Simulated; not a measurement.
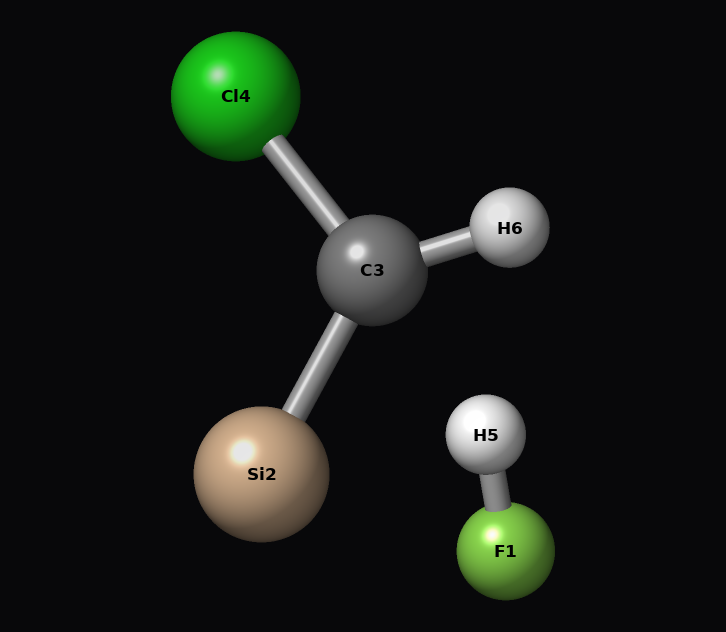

The geometry was computed by an optimisation with PBE0-D4/def2-TZVP. No frequency run is at hand to confirm it as a minimum.

How are the neighbours of atom 3 arranged?

C3 has 3 neighbours (Si2 at 1.74, Cl4 at 1.75, H6 at 1.09 Å); the arrangement is trigonal planar.

The PBE0-D4/def2-TZVP run behind this (6 atoms in its input) needed 32 s on 2 threads of Arm Neoverse V2. The host was shared, and the program was a development build.
